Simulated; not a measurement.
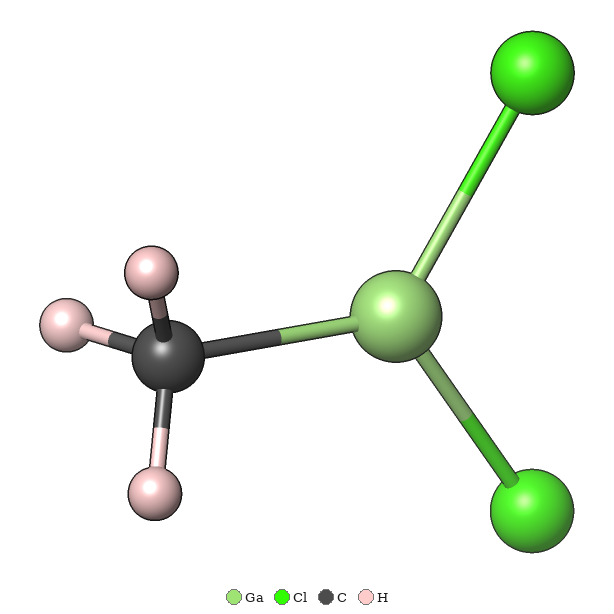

The computed structure is the end point of a PBE0-D4/def2-TZVP optimisation. Level of theory: RKS r2SCAN0-D4/def2-TZVPP.

Predict the main results.

The species is CH3Cl2Ga.
- dispersion correction: −4.8 kJ/mol

The r2SCAN0-D4/def2-TZVPP run behind this (7 atoms in its input) took 2.2 s (wall time) on 8 threads of Arm Neoverse V2. The host was shared, and the program was a development build.
